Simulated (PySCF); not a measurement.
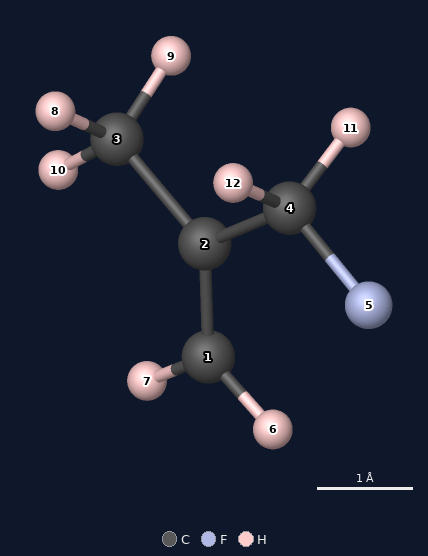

**Figure 1.** The input geometry (ball-and-stick view, seen at a tilt; atoms are numbered from 1 in the order of the input). Bond lengths as drawn: C–C 1.32 to 1.50 Å, C–F 1.37 Å and C–H 1.08 to 1.10 Å.

Run report: C4H7F, excited-state calculation

- system: C4H7F
- method: TDDFT PBE0/def2-SVPD, vertical, gas phase, core orbitals frozen in the response (PySCF 2.14.0)

The geometry comes from this level: GFN2-xTB.

**Input**
```
{"job": {"kind": "uv", "xc": "PBE0", "basis": "def2-SVPD", "nstates": 6, "ntriplets": 2}, "charge": 0, "multiplicity": 1}
C      0.215935     1.381940    -0.645315
C      0.058147     0.189564    -0.097463
C      1.158547    -0.818391     0.037537
C     -1.261749    -0.279517     0.450585
F     -2.252389     0.659454     0.321454
H     -0.600193     2.078478    -0.724097
H      1.166651     1.703491    -1.033468
H      1.318872    -1.068099     1.085989
H      0.899206    -1.737118    -0.487937
H      2.084414    -0.428131    -0.374740
H     -1.606319    -1.176488    -0.079912
H     -1.179923    -0.505869     1.521340
```

The first line tells a small driver script what to run in PySCF; the rest is the geometry in Å.

Launched with:
```bash
OMP_NUM_THREADS=1 python <driver script> task.json out
```

**Output**
```
coarse grid: 9776 points
cycle   1  E = -255.9060947518  dE =  4.115e-01  |g| = 4.763e-01  |ddm| = 4.929e+00
cycle   2  E = -255.8760753144  dE =  3.002e-02  |g| = 6.407e-01  |ddm| = 1.394e+00
cycle   3  E = -255.9537530617  dE = -7.768e-02  |g| = 8.051e-02  |ddm| = 7.371e-01
cycle   4  E = -255.9549978558  dE = -1.245e-03  |g| = 3.119e-02  |ddm| = 1.417e-01
cycle   5  E = -255.9552305304  dE = -2.327e-04  |g| = 8.807e-03  |ddm| = 5.160e-02
cycle   6  E = -255.9552469807  dE = -1.645e-05  |g| = 2.820e-03  |ddm| = 1.303e-02
cycle   7  E = -255.9552488241  dE = -1.843e-06  |g| = 3.452e-04  |ddm| = 4.217e-03
final grid: 94040 points
cycle   8  E = -255.9916917926  dE = -3.204e-05  |g| = 7.014e-03  |ddm| = 1.090e-01
cycle   9  E = -255.9916877383  dE =  4.054e-06  |g| = 8.456e-03  |ddm| = 2.212e-02
cycle  10  E = -255.9917040491  dE = -1.631e-05  |g| = 1.278e-03  |ddm| = 1.122e-02
cycle  11  E = -255.9917043709  dE = -3.218e-07  |g| = 1.855e-04  |ddm| = 1.610e-03
cycle  12  E = -255.9917043768  dE = -5.912e-09  |g| = 1.083e-04  |ddm| = 4.072e-04
cycle  13  E = -255.9917043795  dE = -2.727e-09  |g| = 1.508e-05  |ddm| = 1.516e-04
cycle  14  E = -255.9917043796  dE = -4.889e-11  |g| = 5.039e-06  |ddm| = 3.977e-05
```

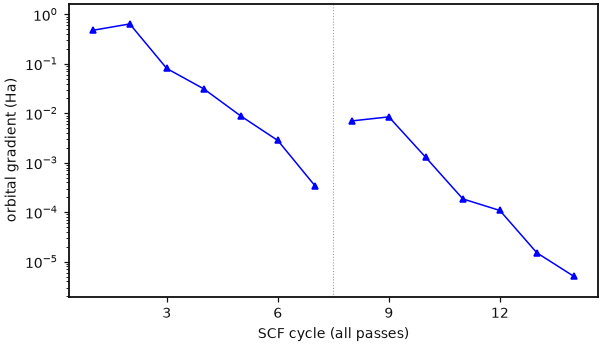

**Figure 2.** Convergence of the self-consistent field: orbital gradient against the SCF cycle. The dotted line marks the change from a coarse to the final integration grid. The first 7 cycles use a coarse grid, the final grid takes over at cycle 8, and the field converges after 14 cycles in all.

```
converged SCF energy = -255.9917043796

Static polarisability (au): isotropic 50.940, principal 39.813 51.512 61.496

Singlet excitations
state   eV       nm        f      main configurations
  1   6.9094    179.4   0.00083   H->L+1 0.98
  2   7.3982    167.6   0.42607   H->L 0.95
  3   7.6077    163.0   0.00657   H->L+2 0.97
  4   7.9223    156.5   0.03351   H->L+3 0.97
  5   8.1237    152.6   0.00132   H-1->L 0.95
  6   8.6575    143.2   0.00321   H->L+4 0.91

Triplet excitations (Tamm-Dancoff, eV): 4.4385 6.7733
```

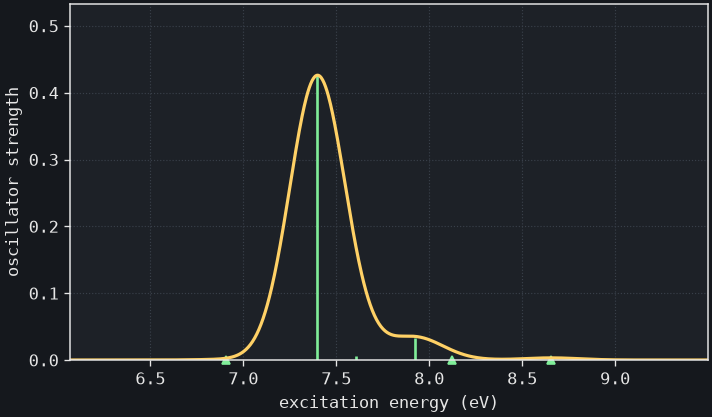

**Figure 3.** Computed excitations as sticks (degenerate states added up, dark ones marked on the axis), with a Gaussian envelope of 0.35 eV full width at half maximum, scaled to the tallest. Of the 6 states the lowest lies at 6.91 eV (f = 0.001); the strongest line is at 7.40 eV, or 168 nm (f = 0.426).

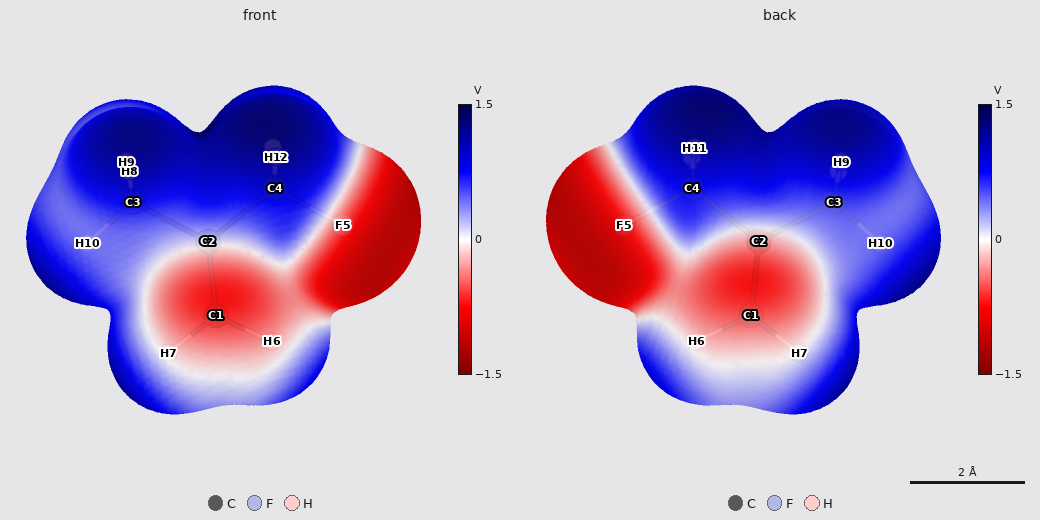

**Figure 4.** The electrostatic potential painted on the density surface at 0.004 e/bohr³, seen face on and from behind; red is negative and blue positive.

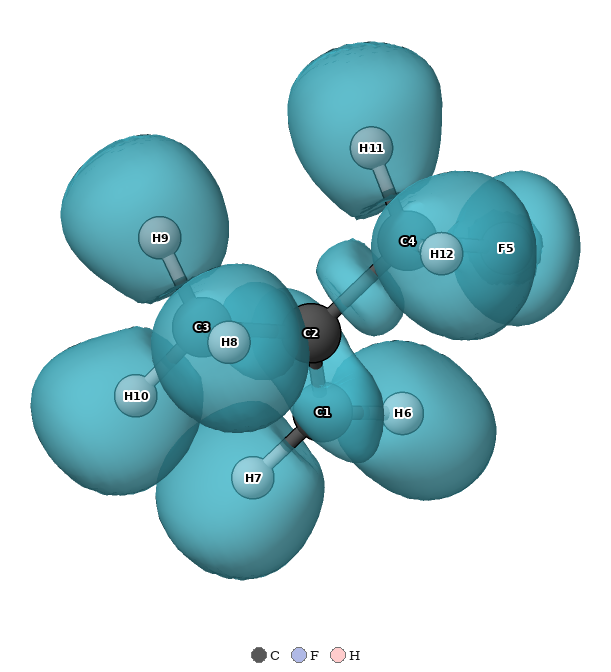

**Figure 5.** Isosurface of the ELF at 0.75 (cyan), seen at an oblique angle. Only the valence region is drawn (cores and ρ < 0.01 e/Å³ removed). Along the contacts the grid gives the following. C–C (1.32 Å): the ELF peaks at about 0.95 between the atoms; a multiple bond by its length, whose ELF region spreads away from the axis.

**Results in brief**

```tsv
quantity	value
outcome	converged
total energy	−255.991704 hartree
HOMO	−7.42 eV
LUMO	0.30 eV
dipole moment	2.04 D
mean polarisability	50.94 a.u.
lowest singlet excitation	6.91 eV
hardware	1 CPU thread, shared host
wall time	17 s
peak memory	0.67 GiB
```

Hardware used: one thread of Arm Neoverse V1. The machine was shared with other jobs.
